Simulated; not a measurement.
# Run report: SnNH₃Cl₂, single-point calculation

SnNH₃Cl₂, SMILES [NH2][SnH]([Cl])[Cl], set up with RKS r2SCANh/STO-3G.

The geometry comes from this level: PBE0-D4/def2-TZVP.

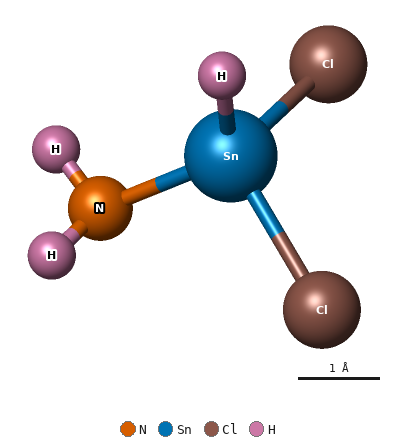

*The input geometry (ball-and-stick view, seen at a tilt). Sticks mark near contacts.*

Bond lengths as drawn: Cl–Sn 2.31 Å, H–N 1.01 Å, H–Sn 1.70 Å and N–Sn 2.00 Å.

What the run reported:

```tsv
quantity	value
outcome	refused by the program
hardware	4 threads of Arm Neoverse N1, 23 GiB of memory available, shared host
```

What went wrong:

This input holds a deliberate fault: periodic. The program refused the input: “YAML parse error: error: line 2 column 3: crystal: missing field `lattice` (a structure is typed as `lattice` and `atoms`, a molecule's as `atoms` in Å alone, or read from a run's directory, `checkpoint`) --> <input>:2:3 | 1 | crystal: 2 | periodic: [true, true, true] | ^ crystal: missing field `lattice` (a structure …”

Input:
```yaml
crystal:
  periodic: [true, true, true]
  atoms:
    - {symbol: N, position_ang: [-0.710587, 1.087626, 0.147927]}
    - {symbol: Sn, position_ang: [0.396999, -0.559454, -0.094331]}
    - {symbol: Cl, position_ang: [0.725155, -1.370441, 2.045555]}
    - {symbol: Cl, position_ang: [-0.960976, -2.010480, -1.275399]}
    - {symbol: H, position_ang: [-0.273610, 1.800360, 0.717764]}
    - {symbol: H, position_ang: [-1.026881, 1.503464, -0.718562]}
    - {symbol: H, position_ang: [1.911000, -0.518975, -0.868754]}
basis:
  gaussian: {orbitals: STO-3G, final_grid: {core_spheres: 20, valence_spheres: 16, degree: 47}}
hamiltonian: {xc: {name: r2SCANh}}
accuracy: high
scf: {lower_state_search: full}
output: {forces: true}
```

Command:
```bash
dft run in.yaml --threads 4 --pin off --events-out ev --progress --plain --max-ram 10444MiB
```

What the program printed:
```
Error: YAML parse error: error: line 2 column 3: crystal: missing field `lattice` (a structure is typed as `lattice` and `atoms`, a molecule's as `atoms` in Å alone, or read from a run's directory, `checkpoint`)
 --> <input>:2:3
  |
1 | crystal:
2 |   periodic: [true, true, true]
  |   ^ crystal: missing field `lattice` (a structure is typed as `lattice` and `atoms`, a molecule's as `atoms` in Å alone, or read from a run's directory, `checkpoint`)
3 |   atoms:
4 |     - {symbol: N, position_ang: [-0.710587, 1.087626, 0.147927]}
  |
```

Time and hardware: the run behind this (7 atoms in its input) lasted 0.05 s of wall time on 4 threads of Arm Neoverse N1. The machine was shared, so the time is rough. The program was a development build.
